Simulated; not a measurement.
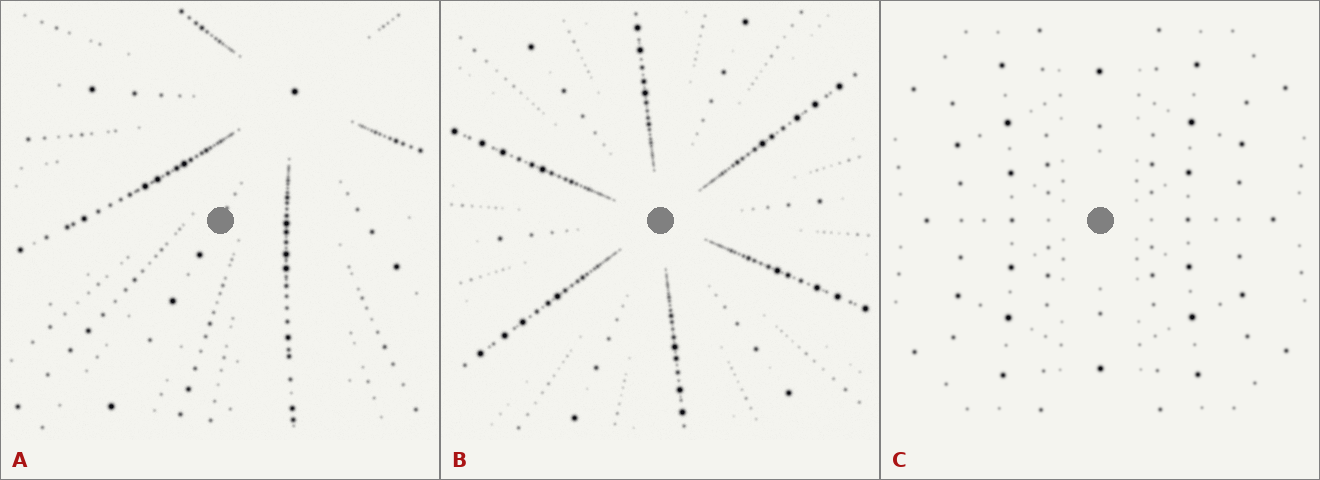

Simulated back-reflection Laue patterns (white X-rays, 0.45 to 2.2 Å, flat plate covering ±45° about the beam, kinematic intensities, seen from the source). Crystal: Ce, space group P6_3/mmc (No. 194), a = 3.359 Å, c = 10.975 Å (hexagonal axes). Structure: the end point of a relaxation at fixed volume with DFT r2SCAN, scalar-relativistic, plane waves, PAW; the starting structure was generated, so it need not be a known form of this composition.

```
Ce
1.0
     3.35928    0.00000    0.00000
    -1.67964    2.90922    0.00000
     0.00000    0.00000   10.97527
Ce
4
Direct
  0.00000 0.00000 0.00000
  0.00000 0.00000 0.50000
  0.33333 0.66667 0.25000
  0.66667 0.33333 0.75000
```

The directions [001], [100], [101] point towards the source, in some order. Which is which?

Answer. A: [101], symmetry m (one mirror line). B: [001], symmetry 6mm (a sixfold axis with mirror lines). C: [100], symmetry 2mm (a twofold axis with two mirror lines). The Laue class is 6/mmm.

The r2SCAN fixed-volume relaxation behind this (4 atoms in its input) needed 3.2 min (wall time) on 4 threads (processor not recorded). The program was a development build.
